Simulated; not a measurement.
**BH2Cl2F: nudged elastic band**

BH2Cl2F, computed with RKS BHLYP/6-31G*.

It belongs to a series of runs on one base structure; here: band between the two ends. Figures and captions count atoms from 1; the log counts them from 0 in places.

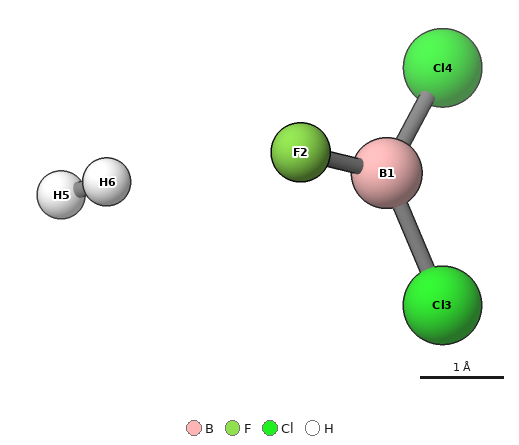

**Figure 1.** The structure as given in the input (ball-and-stick view, seen at a tilt; atoms are numbered from 1 in the order of the input). Bond lengths as drawn: B–Cl 1.74 Å, B–F 1.30 Å and H–H 0.73 Å.

**The input**
```yaml
crystal:
  periodic: [false, false, false]
  atoms:
    - { symbol: B, position_ang: [0.02966, 0.517994, -0.471185] }
    - { symbol: F, position_ang: [0.007439, 0.419187, 0.829173] }
    - { symbol: Cl, position_ang: [1.565017, 0.576524, -1.289772] }
    - { symbol: Cl, position_ang: [-1.476906, 0.586624, -1.340847] }
    - { symbol: H, position_ang: [-0.007704, -2.677356, 1.981797] }
    - { symbol: H, position_ang: [-0.006106, -1.948874, 1.885035] }
basis:
  gaussian: { orbitals: "6-31G*" }
hamiltonian:
  xc: { name: BHLYP }
neb:
  order_check: false
  images: 9
  f_tol: 0.05
  max_iterations: 53
  final_atoms:
    - { symbol: B, position_ang: [0.17808235, -0.70010171, -0.50591667] }
    - { symbol: F, position_ang: [0.19259701, -0.26616712, 1.91477081] }
    - { symbol: Cl, position_ang: [1.5309717, 0.30168956, -0.94619523] }
    - { symbol: Cl, position_ang: [-1.46357109, -0.08381026, -0.65859142] }
    - { symbol: H, position_ang: [0.3387098, -1.83493589, -0.25289666] }
    - { symbol: H, position_ang: [-0.66538977, 0.05742442, 2.04303018] }
  initial_path:
    images:
      - { positions_ang: [[0.02966, 0.517994, -0.471185], [0.007439, 0.419187, 0.829173], [1.565017, 0.576524, -1.289772], [-1.476906, 0.586624, -1.340847], [-0.007704, -2.677356, 1.981797], [-0.006106, -1.948874, 1.885035]] }
      - { positions_ang: [[0.02683983, 0.41113416, -0.38190946], [0.00091299, 0.35200461, 0.99168299], [1.58165341, 0.44040855, -1.21413337], [-1.49586367, 0.46140583, -1.27151186], [0.00102521, -2.42175331, 1.69125958], [-0.00316777, -1.76910084, 1.77881312]] }
      - { positions_ang: [[0.02401966, 0.30427432, -0.29263393], [-0.00561302, 0.28482222, 1.15419299], [1.59828983, 0.30429309, -1.13849474], [-1.51482134, 0.33618767, -1.20217672], [0.00975443, -2.16615062, 1.40072215], [-0.00022955, -1.58932768, 1.67259125]] }
      - { positions_ang: [[0.02119948, 0.19741449, -0.20335839], [-0.01213903, 0.21763983, 1.31670298], [1.61492624, 0.16817764, -1.06285611], [-1.53377901, 0.2109695, -1.13284158], [0.01848364, -1.91054793, 1.11018473], [0.00270868, -1.40955452, 1.56636937]] }
      - { positions_ang: [[0.01837931, 0.09055465, -0.11408285], [-0.01866504, 0.15045744, 1.47921298], [1.63156266, 0.03206219, -0.98721749], [-1.55273668, 0.08575133, -1.06350644], [0.02721285, -1.65494524, 0.81964731], [0.00564691, -1.22978136, 1.4601475]] }
      - { positions_ang: [[0.01555914, -0.01630519, -0.02480732], [-0.02519106, 0.08327505, 1.64172297], [1.64819907, -0.10405327, -0.91157886], [-1.57169435, -0.03946684, -0.99417131], [0.03594207, -1.39934256, 0.52910989], [0.00858513, -1.0500082, 1.35392562]] }
      - { positions_ang: [[0.04806378, -0.15306449, -0.12102919], [0.01836656, 0.01338661, 1.69633254], [1.6247536, -0.0229047, -0.91850213], [-1.5500697, -0.04833552, -0.92705533], [0.09649561, -1.48646122, 0.37270858], [-0.12620985, -0.82852167, 1.49174653]] }
      - { positions_ang: [[0.08056842, -0.2898238, -0.21725106], [0.06192417, -0.05650182, 1.75094211], [1.60130812, 0.05824386, -0.92542541], [-1.52844505, -0.05720421, -0.85993935], [0.15704916, -1.57357989, 0.21630727], [-0.26100483, -0.60703515, 1.62956744]] }
      - { positions_ang: [[0.11307307, -0.4265831, -0.31347293], [0.10548178, -0.12639025, 1.80555167], [1.57786265, 0.13939243, -0.93234868], [-1.5068204, -0.06607289, -0.79282337], [0.21760271, -1.66069856, 0.05990596], [-0.39579981, -0.38554862, 1.76738836]] }
      - { positions_ang: [[0.14557771, -0.56334241, -0.4096948], [0.14903939, -0.19627868, 1.86016124], [1.55441717, 0.22054099, -0.93927196], [-1.48519574, -0.07494158, -0.7257074], [0.27815626, -1.74781722, -0.09649535], [-0.53059479, -0.1640621, 1.90520927]] }
      - { positions_ang: [[0.17808235, -0.70010171, -0.50591667], [0.19259701, -0.26616712, 1.91477081], [1.5309717, 0.30168956, -0.94619523], [-1.46357109, -0.08381026, -0.65859142], [0.3387098, -1.83493589, -0.25289666], [-0.66538977, 0.05742442, 2.04303018]] }
```

Run on 1 thread of Arm Neoverse V2, 24 GiB of memory available, shared host.

Launched with:
```bash
dft run input.yaml --threads 1 --pin off --max-ram 2048MiB --backend cpu --events-out ev --progress --plain --runs-dir out
```

**What the program printed**
```
Engine: dft, aarch64-unknown-linux-gnu
Functional definition: BHLYP
  parameter a = 0.5
  exchange = (1 - a)*b88_x + a*exact_x
  correlation = lyp_c
751 factors; integrals over basis functions are off by at most 2.3e-4 eV
mean field evaluation 1: about -28470.5296 eV, gradient 2.6e1 eV
mean field evaluation 2: about -28470.5312 eV, gradient 2.8e1 eV
mean field evaluation 4: about -28471.7424 eV, gradient 8.4e-1 eV
mean field evaluation 8: about -28471.7812 eV, gradient 8.1e-3 eV
mean field -28471.78121281 eV, -1046.3186607043 hartree, gradient 1.3e-5 eV, S^2 0.000000; 0 other end points of the search recorded, 0 dependent functions left out
the calculation of the forces begins
reference -28471.78135984 eV, -1046.3186661076 hartree; 25, 25 occupied and 47, 47 virtual orbitals, 751 factors
751 factors; integrals over basis functions are off by at most 3.9e-4 eV
mean field evaluation 16: about -28469.4431 eV, gradient 2.6e1 eV
mean field -28470.42890891 eV, -1046.2689644526 hartree, gradient 2.6e-5 eV, S^2 0.000000; 0 other end points of the search recorded, 0 dependent functions left out
[... from here on the field's lines of each further geometry are left out, up to the last ...]
NEB iter   1: max|band force component| = 8.741e1 eV/Å  barrier→ = 12.9846 eV  barrier← = 11.6323 eV  Δτ_max = 0.2000 Å  (274 SCF iters)
NEB iter   2: max|band force component| = 1.639e1 eV/Å  barrier→ = 3.1136 eV  barrier← = 1.7612 eV  Δτ_max = 0.2000 Å  (286 SCF iters)
NEB iter   3: max|band force component| = 9.595e0 eV/Å  barrier→ = 2.2248 eV  barrier← = 0.8725 eV  Δτ_max = 0.1955 Å  (286 SCF iters)
NEB iter   4: max|band force component| = 4.586e1 eV/Å  barrier→ = 6.3862 eV  barrier← = 5.0339 eV  Δτ_max = 0.1022 Å  (268 SCF iters)
NEB iter   5: max|band force component| = 2.865e1 eV/Å  barrier→ = 4.1463 eV  barrier← = 2.7940 eV  Δτ_max = 0.1875 Å  (260 SCF iters)
NEB iter   6: max|band force component| = 1.135e1 eV/Å  barrier→ = 2.2751 eV  barrier← = 0.9228 eV  Δτ_max = 0.1947 Å  (270 SCF iters)
NEB iter   7: max|band force component| = 4.710e0 eV/Å  barrier→ = 2.0404 eV  barrier← = 0.6881 eV  Δτ_max = 0.1998 Å  (266 SCF iters)
NEB iter   8: max|band force component| = 8.641e0 eV/Å  barrier→ = 2.0611 eV  barrier← = 0.7088 eV  Δτ_max = 0.1007 Å  (268 SCF iters)
NEB iter   9: max|band force component| = 1.975e0 eV/Å  barrier→ = 2.0201 eV  barrier← = 0.6678 eV  Δτ_max = 0.1868 Å  (263 SCF iters)
NEB iter  10: max|band force component| = 4.603e0 eV/Å  barrier→ = 2.1909 eV  barrier← = 0.8386 eV  Δτ_max = 0.1054 Å  (274 SCF iters)
NEB iter  11: max|band force component| = 5.150e0 eV/Å  barrier→ = 2.0918 eV  barrier← = 0.7395 eV  Δτ_max = 0.0500 Å  (259 SCF iters)
NEB iter  12: max|band force component| = 2.076e0 eV/Å  barrier→ = 2.0937 eV  barrier← = 0.7414 eV  Δτ_max = 0.1021 Å  (253 SCF iters)
NEB iter  13: max|band force component| = 3.187e0 eV/Å  barrier→ = 2.2769 eV  barrier← = 0.9246 eV  Δτ_max = 0.0499 Å  (263 SCF iters)
NEB iter  14: max|band force component| = 2.544e0 eV/Å  barrier→ = 2.1950 eV  barrier← = 0.8427 eV  Δτ_max = 0.0252 Å  (268 SCF iters)
NEB iter  15: max|band force component| = 1.555e0 eV/Å  barrier→ = 2.1499 eV  barrier← = 0.7976 eV  Δτ_max = 0.0254 Å  (259 SCF iters)
NEB iter  16: max|band force component| = 1.580e0 eV/Å  barrier→ = 2.1129 eV  barrier← = 0.7606 eV  Δτ_max = 0.0125 Å  (253 SCF iters)
NEB iter  17: max|band force component| = 7.370e-1 eV/Å  barrier→ = 2.1118 eV  barrier← = 0.7595 eV  Δτ_max = 0.0249 Å  (232 SCF iters)
NEB iter  18: max|band force component| = 5.558e-1 eV/Å  barrier→ = 2.0965 eV  barrier← = 0.7442 eV  Δτ_max = 0.0250 Å  (237 SCF iters)
NEB iter  19: max|band force component| = 1.820e0 eV/Å  barrier→ = 2.1156 eV  barrier← = 0.7633 eV  Δτ_max = 0.0125 Å  (236 SCF iters)
NEB iter  20: max|band force component| = 9.188e-1 eV/Å  barrier→ = 2.1209 eV  barrier← = 0.7686 eV  Δτ_max = 0.0251 Å  (220 SCF iters)
NEB iter  21: max|band force component| = 1.514e0 eV/Å  barrier→ = 2.1441 eV  barrier← = 0.7918 eV  Δτ_max = 0.0125 Å  (232 SCF iters)
NEB iter  22: max|band force component| = 6.784e-1 eV/Å  barrier→ = 2.1539 eV  barrier← = 0.8016 eV  Δτ_max = 0.0234 Å  (228 SCF iters)
NEB iter  23: max|band force component| = 6.007e-1 eV/Å  barrier→ = 2.1607 eV  barrier← = 0.8084 eV  Δτ_max = 0.0116 Å  (221 SCF iters)
NEB iter  24: max|band force component| = 1.070e0 eV/Å  barrier→ = 2.1682 eV  barrier← = 0.8159 eV  CI = image 6  Δτ_max = 0.0234 Å  (210 SCF iters)
NEB iter  25: max|band force component| = 1.112e0 eV/Å  barrier→ = 2.2238 eV  barrier← = 0.8715 eV  CI = image 6  Δτ_max = 0.0472 Å  (241 SCF iters)
NEB iter  26: max|band force component| = 1.434e0 eV/Å  barrier→ = 2.3407 eV  barrier← = 0.9884 eV  CI = image 6  Δτ_max = 0.0235 Å  (253 SCF iters)
NEB iter  27: max|band force component| = 9.426e-1 eV/Å  barrier→ = 2.3970 eV  barrier← = 1.0447 eV  CI = image 6  Δτ_max = 0.0234 Å  (262 SCF iters)
NEB iter  28: max|band force component| = 8.063e-1 eV/Å  barrier→ = 2.4450 eV  barrier← = 1.0927 eV  CI = image 6  Δτ_max = 0.0465 Å  (261 SCF iters)
NEB iter  29: max|band force component| = 1.395e0 eV/Å  barrier→ = 2.4670 eV  barrier← = 1.1147 eV  CI = image 6  Δτ_max = 0.0234 Å  (240 SCF iters)
NEB iter  30: max|band force component| = 6.602e-1 eV/Å  barrier→ = 2.4821 eV  barrier← = 1.1298 eV  CI = image 6  Δτ_max = 0.0467 Å  (230 SCF iters)
NEB iter  31: max|band force component| = 1.523e0 eV/Å  barrier→ = 2.4892 eV  barrier← = 1.1369 eV  CI = image 6  Δτ_max = 0.0234 Å  (249 SCF iters)
NEB iter  32: max|band force component| = 5.434e-1 eV/Å  barrier→ = 2.4922 eV  barrier← = 1.1399 eV  CI = image 6  Δτ_max = 0.0474 Å  (244 SCF iters)
NEB iter  33: max|band force component| = 1.832e0 eV/Å  barrier→ = 2.4916 eV  barrier← = 1.1393 eV  CI = image 6  Δτ_max = 0.0232 Å  (233 SCF iters)
NEB iter  34: max|band force component| = 1.017e0 eV/Å  barrier→ = 2.4906 eV  barrier← = 1.1383 eV  CI = image 6  Δτ_max = 0.0460 Å  (215 SCF iters)
NEB iter  35: max|band force component| = 6.602e-1 eV/Å  barrier→ = 2.4901 eV  barrier← = 1.1378 eV  CI = image 6  Δτ_max = 0.0466 Å  (231 SCF iters)
NEB iter  36: max|band force component| = 3.667e-1 eV/Å  barrier→ = 2.4901 eV  barrier← = 1.1378 eV  CI = image 6  Δτ_max = 0.0235 Å  (211 SCF iters)
NEB iter  37: max|band force component| = 2.637e-1 eV/Å  barrier→ = 2.4901 eV  barrier← = 1.1378 eV  CI = image 6  Δτ_max = 0.0234 Å  (204 SCF iters)
NEB iter  38: max|band force component| = 2.706e-1 eV/Å  barrier→ = 2.4901 eV  barrier← = 1.1378 eV  CI = image 6  Δτ_max = 0.0117 Å  (219 SCF iters)
NEB iter  39: max|band force component| = 3.031e-1 eV/Å  barrier→ = 2.4901 eV  barrier← = 1.1378 eV  CI = image 6  Δτ_max = 0.0058 Å  (205 SCF iters)
NEB iter  40: max|band force component| = 1.445e-1 eV/Å  barrier→ = 2.4901 eV  barrier← = 1.1378 eV  CI = image 6  Δτ_max = 0.0117 Å  (187 SCF iters)
NEB iter  41: max|band force component| = 6.167e-1 eV/Å  barrier→ = 2.4901 eV  barrier← = 1.1378 eV  CI = image 6  Δτ_max = 0.0058 Å  (222 SCF iters)
NEB iter  42: max|band force component| = 1.982e-1 eV/Å  barrier→ = 2.4901 eV  barrier← = 1.1378 eV  CI = image 6  Δτ_max = 0.0117 Å  (197 SCF iters)
NEB iter  43: max|band force component| = 1.937e-1 eV/Å  barrier→ = 2.4901 eV  barrier← = 1.1378 eV  CI = image 6  Δτ_max = 0.0058 Å  (199 SCF iters)
NEB iter  44: max|band force component| = 3.284e-1 eV/Å  barrier→ = 2.4901 eV  barrier← = 1.1378 eV  CI = image 6  Δτ_max = 0.0029 Å  (189 SCF iters)
NEB iter  45: max|band force component| = 1.518e-1 eV/Å  barrier→ = 2.4901 eV  barrier← = 1.1378 eV  CI = image 6  Δτ_max = 0.0058 Å  (178 SCF iters)
the calculation of the forces begins
reference -28470.40209432 eV, -1046.2679790347 hartree; 25, 25 occupied and 47, 47 virtual orbitals, 751 factors
751 factors; integrals over basis functions are off by at most 5.2e-4 eV
mean field evaluation 2816: about -28469.2528 eV, gradient 2.2e-1 eV
mean field -28469.29109437 eV, -1046.2271505395 hartree, gradient 1.7e-5 eV, S^2 0.000000; 1 other end points of the search recorded, 0 dependent functions left out
the calculation of the forces begins
reference -28469.29122533 eV, -1046.2271553524 hartree; 25, 25 occupied and 47, 47 virtual orbitals, 751 factors
NEB iter  46: max|band force component| = 3.563e-2 eV/Å  barrier→ = 2.4901 eV  barrier← = 1.1378 eV  CI = image 6  Δτ_max = 0.0000 Å  (405 SCF iters)
```

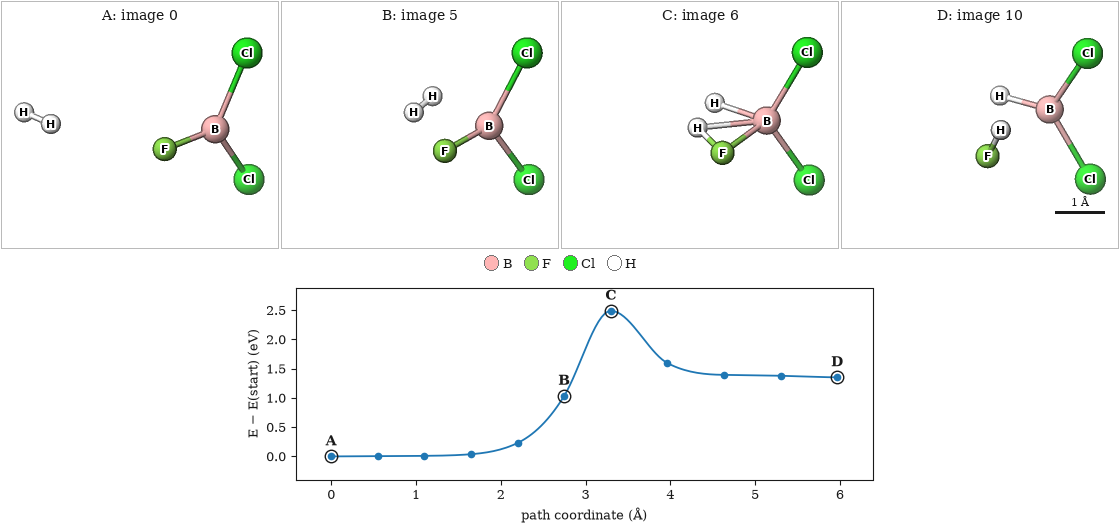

**Figure 2.** Images of the last band (counted from 0; ball-and-stick, seen at a tilt) above the energy along the path; the line is a cubic interpolation that uses the forces. The highest image is number 6, 2.490 eV above the start and 1.138 eV above the end (the climbing image); the end lies 1.352 eV above the start. The path is 5.97 Å long. The band converged in 46 iterations.

```
Total energy: -28469.29122533 eV, -1046.2271553524 hartree
Atom 0 at     0.023001    -0.327123    -0.012550 Å, force    -0.000108     0.000009    -0.000114 eV/Å
Atom 1 at    -0.011579     0.201493     1.471586 Å, force    -0.000011     0.000027     0.000073 eV/Å
Atom 2 at     1.569249     0.056596    -0.775031 Å, force    -0.000013    -0.000040     0.000073 eV/Å
Atom 3 at    -1.500196     0.023840    -0.834871 Å, force     0.000042    -0.000001     0.000033 eV/Å
Atom 4 at     0.027094    -1.544159     0.442693 Å, force     0.000018    -0.000008     0.000053 eV/Å
Atom 5 at     0.003830    -0.936548     1.302373 Å, force     0.000073     0.000014    -0.000119 eV/Å
Dipole moment:    -0.003090    -0.351411     0.350864 e Å
this run last wrote the band of iteration 46 to [file]
```

**The last band as extended XYZ (Å, eV, eV/Å)**
```
6
Properties=species:S:1:pos:R:3:forces:R:3 image=0 energy=-28471.78121
B     0.0297    0.5180   -0.4712    0.0003   0.0010  -0.0094
F     0.0074    0.4192    0.8292    0.0002  -0.0051   0.0143
Cl    1.5650    0.5765   -1.2898    0.0008   0.0021  -0.0034
Cl   -1.4769    0.5866   -1.3408   -0.0012   0.0021  -0.0039
H    -0.0077   -2.6774    1.9818    0.0000  -0.0095   0.0049
H    -0.0061   -1.9489    1.8850   -0.0001   0.0094  -0.0025
6
Properties=species:S:1:pos:R:3:forces:R:3 image=1 energy=-28471.77724
B     0.0295    0.4830   -0.3690    0.0006   0.0311   0.0056
F     0.0092    0.6408    0.9258   -0.0001  -0.0189  -0.0145
Cl    1.5630    0.3859   -1.1876    0.0057  -0.0054   0.0017
Cl   -1.4776    0.3833   -1.2350   -0.0062  -0.0054   0.0016
H    -0.0056   -2.5696    1.6586    0.0000  -0.0358  -0.0031
H    -0.0072   -1.8494    1.8015   -0.0001   0.0343   0.0087
6
Properties=species:S:1:pos:R:3:forces:R:3 image=2 energy=-28471.77151
B     0.0282    0.4486   -0.2661   -0.0017   0.0003  -0.0087
F     0.0065    0.8186    0.9836    0.0005  -0.0010   0.0027
Cl    1.5627    0.2116   -1.0547    0.0015   0.0055  -0.0026
Cl   -1.4783    0.2071   -1.1059   -0.0001   0.0057  -0.0023
H    -0.0050   -2.4005    1.2987    0.0002  -0.0090   0.0081
H    -0.0028   -1.8113    1.7386   -0.0004  -0.0015   0.0028
6
Properties=species:S:1:pos:R:3:forces:R:3 image=3 energy=-28471.74347
B     0.0262    0.3715   -0.1380    0.0001   0.0325  -0.0205
F     0.0047    0.8352    1.0803   -0.0001   0.0315  -0.0133
Cl    1.5613    0.0744   -0.9059    0.0000   0.0280  -0.0219
Cl   -1.4808    0.0757   -0.9602    0.0013   0.0283  -0.0216
H     0.0079   -2.1629    0.9661   -0.0009  -0.0621   0.0417
H    -0.0080   -1.7199    1.5520   -0.0004  -0.0583   0.0356
6
Properties=species:S:1:pos:R:3:forces:R:3 image=4 energy=-28471.55141
B     0.0251    0.2297   -0.0123    0.0035   0.3628  -0.1028
F     0.0019    0.6414    1.2290    0.0024   0.2321  -0.1183
Cl    1.5619    0.0118   -0.8091   -0.0026   0.0646  -0.0307
Cl   -1.4805    0.0173   -0.8678    0.0035   0.0646  -0.0306
H     0.0071   -1.9059    0.7163   -0.0034  -0.3387   0.1454
H    -0.0040   -1.5201    1.3380   -0.0034  -0.3854   0.1371
6
Properties=species:S:1:pos:R:3:forces:R:3 image=5 energy=-28470.74530
B     0.0244   -0.0388    0.0805    0.0001   1.3698   0.4434
F     0.0006    0.4285    1.3482    0.0159   1.0096  -0.5508
Cl    1.5667   -0.0067   -0.7705   -0.0538  -0.1323   0.0318
Cl   -1.4807    0.0093   -0.8338    0.0499  -0.1327   0.0341
H     0.0058   -1.6586    0.5645   -0.0137  -0.5478   0.5210
H    -0.0053   -1.2595    1.2053    0.0015  -1.5666  -0.4795
6
Properties=species:S:1:pos:R:3:forces:R:3 image=6 energy=-28469.29109
B     0.0230   -0.3271   -0.0126   -0.0001   0.0000  -0.0001
F    -0.0116    0.2015    1.4716    0.0000   0.0000   0.0001
Cl    1.5692    0.0566   -0.7750    0.0000   0.0000   0.0001
Cl   -1.5002    0.0238   -0.8349    0.0000   0.0000   0.0000
H     0.0271   -1.5442    0.4427    0.0000   0.0000   0.0001
H     0.0038   -0.9365    1.3024    0.0001   0.0000  -0.0001
6
Properties=species:S:1:pos:R:3:forces:R:3 image=7 energy=-28470.18493
B     0.0389   -0.5201   -0.2960    0.0171  -0.2271  -0.3318
F    -0.0420    0.1547    1.6605   -0.0052  -0.0478   0.2184
Cl    1.5668    0.1493   -0.8187   -0.0044   0.0669  -0.0736
Cl   -1.4925    0.0550   -0.9127    0.0049   0.0671  -0.0732
H     0.0561   -1.5912    0.2181    0.0096  -0.0546  -0.2575
H    -0.0159   -0.7735    1.7430   -0.0219   0.1955   0.5177
6
Properties=species:S:1:pos:R:3:forces:R:3 image=8 energy=-28470.38665
B     0.0775   -0.6020   -0.5082    0.0009  -0.0043  -0.0115
F    -0.0939    0.1563    1.8046   -0.0002  -0.0012   0.0085
Cl    1.5872    0.1872   -0.8838   -0.0004   0.0017  -0.0058
Cl   -1.4415    0.0531   -1.0624    0.0010   0.0017  -0.0053
H     0.0955   -1.6709   -0.0142    0.0013  -0.0043  -0.0132
H    -0.1133   -0.6496    2.2583   -0.0027   0.0063   0.0273
6
Properties=species:S:1:pos:R:3:forces:R:3 image=9 energy=-28470.40196
B     0.1488   -0.6474   -0.5217    0.0038  -0.0020  -0.0013
F     0.1552    0.0322    1.8476    0.0180  -0.0103   0.0038
Cl    1.5862    0.2155   -0.9920   -0.0007   0.0028  -0.0076
Cl   -1.4394    0.0058   -0.8674   -0.0005  -0.0009   0.0147
H     0.2342   -1.7423   -0.1025    0.0086  -0.0044  -0.0076
H    -0.5737   -0.3897    2.2302   -0.0291   0.0148  -0.0020
6
Properties=species:S:1:pos:R:3:forces:R:3 image=10 energy=-28470.42891
B     0.1781   -0.7001   -0.5059   -0.0048  -0.0098  -0.0058
F     0.1926   -0.2662    1.9148    0.0038  -0.0118   0.0006
Cl    1.5310    0.3017   -0.9462    0.0086   0.0109   0.0010
Cl   -1.4636   -0.0838   -0.6586   -0.0056   0.0009   0.0044
H     0.3387   -1.8349   -0.2529   -0.0001   0.0005   0.0073
H    -0.6654    0.0574    2.0430   -0.0018   0.0092  -0.0075
```

**Results in brief**

| quantity | value |
| --- | --- |
| outcome | converged |
| highest image above the start | 2.490 eV |
| highest image above the end | 1.138 eV |
| wall time | 16 min |
| peak memory | 0.14 GiB |

**Notes**

Whether the highest image is a saddle point, and of what order, was not checked.
